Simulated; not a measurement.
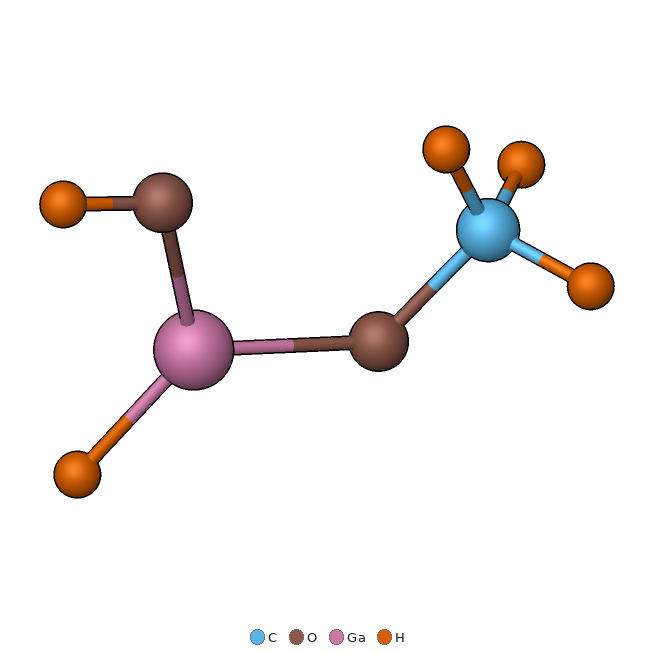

Sticks follow a distance rule. Harmonic vibrations computed with RKS PBE0-D4/def2-TZVP at a stationary point of the same level.

**How many imaginary frequencies does it have?**

A minimum: no imaginary frequency, and the lowest mode lies at 79 cm⁻¹.

**List the wavenumbers.**

21 modes: 79, 140, 140, 280, 344, 478, 581, 634, 696, 821, 1129, 1180, 1209, 1479, 1496, 1500, 2053, 3010, 3075, 3082, 3915 cm⁻¹.

Run time: the PBE0-D4/def2-TZVP vibrational analysis behind this (9 atoms in its input) took 2.4 min (wall time) on one NVIDIA H100 GPU, with 2 threads of AMD EPYC 7R13. The host and GPU were shared, and the program was a development build.
